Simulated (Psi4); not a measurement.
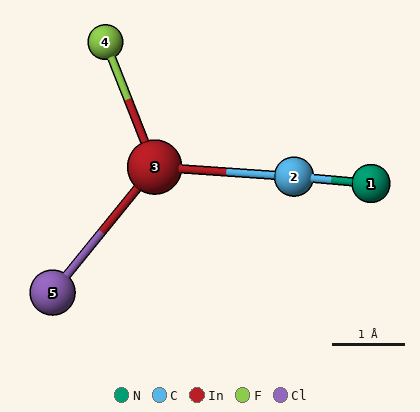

**Figure 1.** The structure as given in the input (ball-and-stick view, seen at an oblique angle; atoms are numbered from 1 in the order of the input). Sticks mark near contacts.

# CClFInN: single-point calculation

The run: single-point calculation of CClFInN, multiplicity 3. Method and program: CAM-B3LYP/def2-SVP, UKS (Psi4 1.11).

The run did not end well. The geometry is that of the parent species in another charge or spin state. The geometry comes from this level: PBE0-D4/def2-TZVP.

Input (cclfinn.dat)
```
memory 2200 mb

molecule m {
  0 3
  N     -1.392600     1.451400     1.648800
  C     -0.781900     0.784400     0.934900
  In     0.330400    -0.389600    -0.376400
  F      0.434400    -2.280900    -0.039700
  Cl     1.459700     0.361000    -2.209100
  symmetry c1
}

set globals {
  basis def2-SVP
  reference uks
  puream true
  e_convergence 1e-09
  d_convergence 1e-06
  scf_type pk
  dft_radial_points 99
  dft_spherical_points 590
  maxiter 150
  level_shift 0.3
  level_shift_cutoff 1e-09
}

e_tot, wfn = energy('cam-b3lyp', return_wfn=True)
oeprop(wfn, 'DIPOLE', 'MAYER_INDICES', 'LOWDIN_CHARGES', title='CAM-B3LYP')
print_variables()
```

Machine: 1 thread of Intel Xeon (Granite Rapids), 64 GiB of memory available, shared host.

Run as:
```bash
psi4 cclfinn.dat cclfinn.out -n 1
```

Output
```
Psi4 1.11 release

   => Loading Basis Set <=

    Name: DEF2-SVP
    Role: ORBITAL
    Keyword: BASIS

    !!!  WARNING: ECP capability is in beta. Please check occupations closely.  !!!

         ---------------------------------------------------------
                                   SCF
                              UKS Reference
                        1 Threads,   2098 MiB Core
         ---------------------------------------------------------

  ==> Geometry <==

    Molecular point group: c1
    Full point group: C1

    Geometry (in Angstrom), charge = 0, multiplicity = 3:

       Center              X                  Y                   Z               Mass
    ------------   -----------------  -----------------  -----------------  -----------------
         N           -1.743481226229     1.686112391339     2.094968229401    14.003074004430
         C           -1.132781226229     1.019112391339     1.381068229401    12.000000000000
         IN          -0.020481226229    -0.154887608661     0.069768229401   114.903878776000
         F            0.083518773771    -2.046187608661     0.406468229401    18.998403162730
         CL           1.108818773771     0.595712391339    -1.762931770599    34.968852682000

  Running in c1 symmetry.

  Rotational constants: A =      0.11708  B =      0.05603  C =      0.03790 [cm^-1]
  Rotational constants: A =   3509.84740  B =   1679.79351  C =   1136.07454 [MHz]
  Nuclear repulsion =  275.341192797407359

  Charge       = 0
  Multiplicity = 3
  Electrons    = 60
  Nalpha       = 31
  Nbeta        = 29

  ==> Algorithm <==

  SCF Algorithm Type is PK.
  DIIS enabled.
  MOM disabled.
  Fractional occupation disabled.
  Guess Type is SAD.
  Energy threshold   = 1.00e-09
  Density threshold  = 1.00e-06
  Integral threshold = 1.00e-12

  ==> Primary Basis <==

  Basis Set: DEF2-SVP
    Blend: DEF2-SVP
    Number of shells: 36
    Number of basis functions: 86
    Number of Cartesian functions: 92
    Spherical Harmonics?: true
    Max angular momentum: 2

  Core potential: DEF2-SVP
    Number of shells: 4
    Number of ECP primitives: 18
    Number of ECP core electrons: 28
    Max angular momentum: 3

  ==> DFT Potential <==

   => LibXC <=

    Version 7.1.2

   => Composite Functional: CAM-B3LYP <=

    CAM-B3LYP Hyb-GGA Exchange-Correlation Functional

    Deriv               =              1
    GGA                 =           TRUE
    Meta                =          FALSE

    Exchange Hybrid     =           TRUE
    MP2 Hybrid          =          FALSE

   => Exchange Functionals <=

    0.3500         Becke 88 [omega = 0.3300]
    0.4600   Short-range recipe for B88 functional - erf [omega = 0.3300]

   => Exact (HF) Exchange <=

    0.4600            HF,LR [omega = 0.3300]
    0.1900               HF

   => Correlation Functionals <=

    0.1900   Vosko, Wilk & Nusair (VWN5)
    0.8100   Lee, Yang & Parr

   => LibXC Density Thresholds  <==

    XC_HYB_GGA_XC_CAM_B3LYP:  1.00E-14

   => Molecular Quadrature <=

    Radial Scheme          =       TREUTLER
    Pruning Scheme         =           NONE
    Nuclear Scheme         =       TREUTLER

    Blocking Scheme        =         OCTREE
    BS radius alpha        =              1
    Pruning alpha          =              1
    Radial Points          =             99
    Spherical Points       =            590
    Total Points           =         279219
    Total Blocks           =           2128
    Max Points             =            256
    Max Functions          =             80
    Weights Tolerance      =       1.00E-15

  ==> Integral Setup <==

  Using in-core PK algorithm.
   Calculation information:
      Number of atoms:                   5
      Number of AO shells:              36
      Number of primitives:             77
      Number of atomic orbitals:        92
      Number of basis functions:        86

      Integral cutoff                 1.00e-12
      Number of threads:                 1

  Performing in-core PK
  Using 20998233 doubles for integral storage.
  We computed 171238 shell quartets total.
  Whereas there are 222111 unique shell quartets.

  Computing range-separated integrals for PK
  We computed 171238 wK shell quartets total.
  Whereas there are 222111 wK unique shell quartets.

  ==> DiskJK: Disk-Based J/K Matrices <==

    J tasked:                  Yes
    K tasked:                  Yes
    wK tasked:                 Yes
    Omega:               3.300E-01
    Memory [MiB]:             1104
    Schwarz Cutoff:          1E-12

  Cached 100.0% of DFT collocation blocks in 0.458 [GiB].

  Minimum eigenvalue in the overlap matrix is 2.8750467858E-03.
  Reciprocal condition number of the overlap matrix is 7.3218003364E-04.
    Using symmetric orthogonalization.

  ==> Pre-Iterations <==

  SCF Guess: Superposition of Atomic Densities via on-the-fly atomic UHF (no occupation information).

   -------------------------
    Irrep   Nso     Nmo
   -------------------------
     A         86      86
   -------------------------
    Total      86      86
   -------------------------

  ==> Iterations <==

                        Total Energy        Delta E     RMS |[F,P]|

   @UKS iter SAD:  -840.87293427909810   -8.40873e+02   0.00000e+00
   @UKS iter   1:  -842.02182852108979   -1.14889e+00   9.42530e-03 DIIS/ADIIS/SHIFT
   @UKS iter   2:  -841.92593269085251    9.58958e-02   1.17453e-02 DIIS/ADIIS/SHIFT
   @UKS iter   3:  -842.32438691013033   -3.98454e-01   5.28084e-03 DIIS/ADIIS/SHIFT
   @UKS iter   4:  -842.43198229542213   -1.07595e-01   2.60908e-03 DIIS/ADIIS/SHIFT
   @UKS iter   5:  -842.46354525940592   -3.15630e-02   8.44029e-04 DIIS/ADIIS/SHIFT
   @UKS iter   6:  -842.46900270866104   -5.45745e-03   2.90775e-04 DIIS/ADIIS/SHIFT
   @UKS iter   7:  -842.47018595769202   -1.18325e-03   1.54882e-04 DIIS/ADIIS/SHIFT
   @UKS iter   8:  -842.47067518486074   -4.89227e-04   1.19401e-04 DIIS/ADIIS/SHIFT
   @UKS iter   9:  -842.47100087034198   -3.25685e-04   8.53352e-05 DIIS/SHIFT
[... 131 lines of further cycles ...]
   @UKS iter 141:  -842.47202792658061   -1.16485e-08   1.22633e-06 DIIS/SHIFT
   @UKS iter 142:  -842.47202795772068   -3.11401e-08   1.17797e-06 DIIS/SHIFT
   @UKS iter 143:  -842.47202798378248   -2.60618e-08   1.18949e-06 DIIS/SHIFT
   @UKS iter 144:  -842.47202789919334    8.45891e-08   1.63552e-06 DIIS/SHIFT
   @UKS iter 145:  -842.47202784082992    5.83634e-08   1.60730e-06 DIIS/SHIFT
   @UKS iter 146:  -842.47202779035536    5.04746e-08   1.54975e-06 DIIS/SHIFT
   @UKS iter 147:  -842.47202767689794    1.13457e-07   1.99582e-06 DIIS/SHIFT
   @UKS iter 148:  -842.47202764644703    3.04509e-08   1.52990e-06 DIIS/SHIFT
   @UKS iter 149:  -842.47202763045789    1.59891e-08   1.36520e-06 DIIS/SHIFT
   @UKS iter 150:  -842.47202755299281    7.74651e-08   1.73290e-06 DIIS/SHIFT

PsiException: Could not converge SCF iterations in 150 iterations.

  Failed to converge.

psi4.driver.p4util.exceptions.SCFConvergenceError: Could not converge SCF iterations in 150 iterations.

Printing out the relevant lines from the Psithon --> Python processed input file:
    core.set_global_option("DFT_RADIAL_POINTS", 99)
    core.set_global_option("DFT_SPHERICAL_POINTS", 590)
    core.set_global_option("MAXITER", 150)
    core.set_global_option("LEVEL_SHIFT", 0.3)
    core.set_global_option("LEVEL_SHIFT_CUTOFF", 1e-09)
--> e_tot, wfn = energy('cam-b3lyp', return_wfn=True)
    oeprop(wfn, 'DIPOLE', 'MAYER_INDICES', 'LOWDIN_CHARGES', title='CAM-B3LYP')
    print_variables()

!-------------------------------------------------------!
!                                                       !
!  Could not converge SCF iterations in 150 iterations. !
!                                                       !
!-------------------------------------------------------!

    Psi4 run time: 0:02:03.95
```

What the run reported

| quantity | value |
| --- | --- |
| outcome | not converged |
| wall time | 2.1 min |
| peak memory | 0.85 GiB |

The run did not converge: “Could not converge SCF iterations in 150 iterations.” Its last values aren't those of a finished run. Further notes kept with the run: occupations held by overlap or a lasting level shift; may not be the lowest state.
